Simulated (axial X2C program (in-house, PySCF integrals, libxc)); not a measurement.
Run report: BhBe, relativistic diatomic calculation

BhBe, single determinant with M_S = 5/2 and |Λ| = 0. Computed at this level: PBE0, spin-free X2C-1e, Bh dyall-cv3z, Be dyall-cv3z (cores contracted) (axial X2C program (in-house, PySCF integrals, libxc)).

Key numbers:

- outcome: converged
- largest ⟨S²⟩ along the curve: 8.81
- hardware: 1 thread of Arm Neoverse V1, 24 GiB of memory available, shared host
- wall time: 21 s
- peak memory: 0.7 GiB

Remarks:

Limits: 5 of the 10 points asked for were kept.

Input:
```
{"zs": [107, 4], "q": 0, "bas": ["dyall-cv3z", "dyall-cv3z"], "levels": ["PBE0", "HF", "LDA"], "cc": true, "r0": 2.43, "thr": -1.0, "nmax": 90, "npts": 10, "nst": 2, "ntry": 6}
```

The line is the task of a batch: nuclear charges, charge, bases, the levels to run, a first guess of the distance and further settings. This report covers PBE0 without spin-orbit coupling. The log is that of the reference distance 2.177 Å, started from orbitals converged before.

Launched within a batch (the task file carries these settings):
```bash
python <driver script> task.json out
```

The program's output:
```
spin-free X2C-1e  PBE0
basis functions 275  fitting functions 1190  grid points 5078
iter        total energy     max residual
   1     -41579.426759069     1.36e-05
   2     -41579.426759073     6.49e-06
converged
one-electron -56286.48899215  Coulomb 15258.85594691  exact exchange -160.82103004  xc functional -495.00936100  nuclear repulsion 104.03667720
```

The points of the curve:

```tsv
R (Å)	E (hartree)	dipole (D; origin at the first atom, positive when the second is positive)	highest filled (eV)	lowest empty (eV)
2.112	−41579.422239	−0.77	−5.18	−2.54
2.177	−41579.426759	−0.63	−5.13	−2.46
2.253	−41579.429728	−0.48	−5.10	−2.40
2.329	−41579.430971	−0.37	−5.09	−2.36
2.427	−41579.431025	−0.30	−5.10	−2.32
```

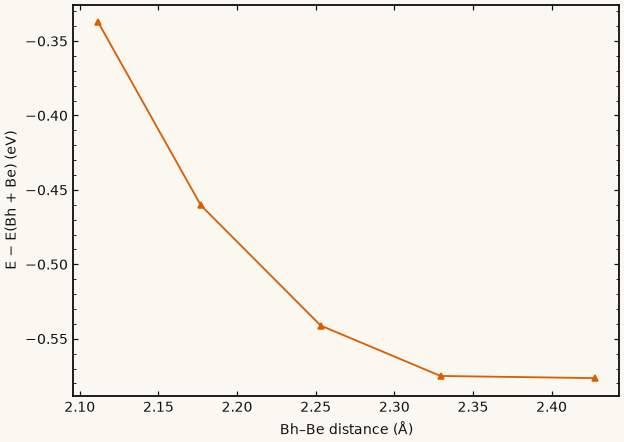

*Energy at 5 bond lengths, for one set of occupations held fixed; the line joins the points.*

The lowest point is at 2.43 Å, the end of the range, so no minimum is bracketed. The lowest point lies 0.58 eV below Bh + Be.

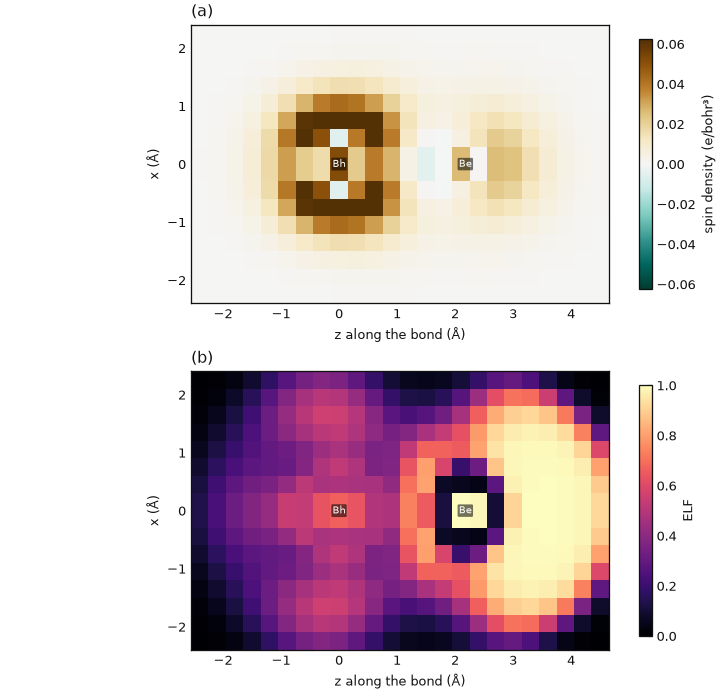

*(a) spin density; (b) electron localisation function, in a plane that holds the axis, at 2.18 Å, on points 0.3 Å apart (one half computed, the other mirrored); the structure near the nuclei is finer than these points.*

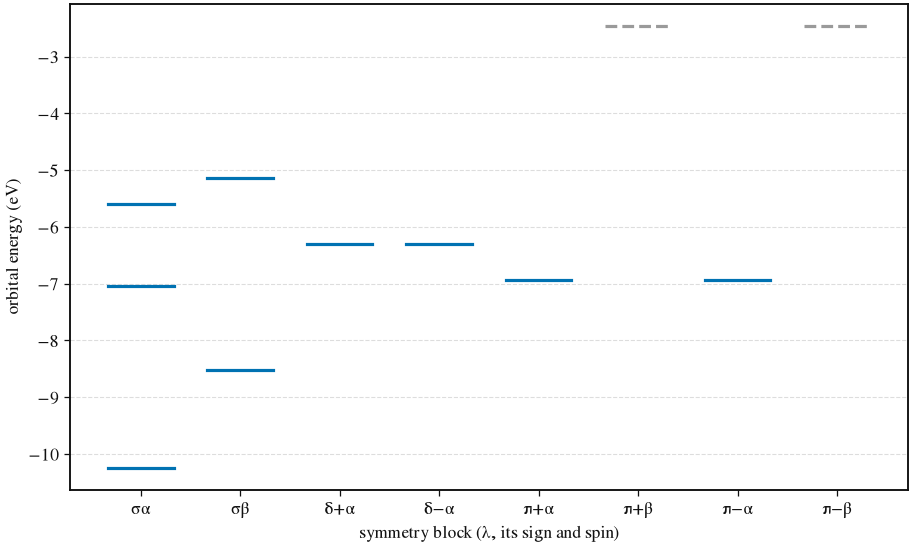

*Orbital energies near the frontier at 2.18 Å, filled (solid) and empty (dashed); a label such as π−α means λ = −1 and α spin.*

The highest filled orbital (σβ; 54 % Bh d, 26 % Bh s) lies at −5.13 eV, the lowest empty one (π−β; 64 % Bh d, 30 % Be p) at −2.46 eV.
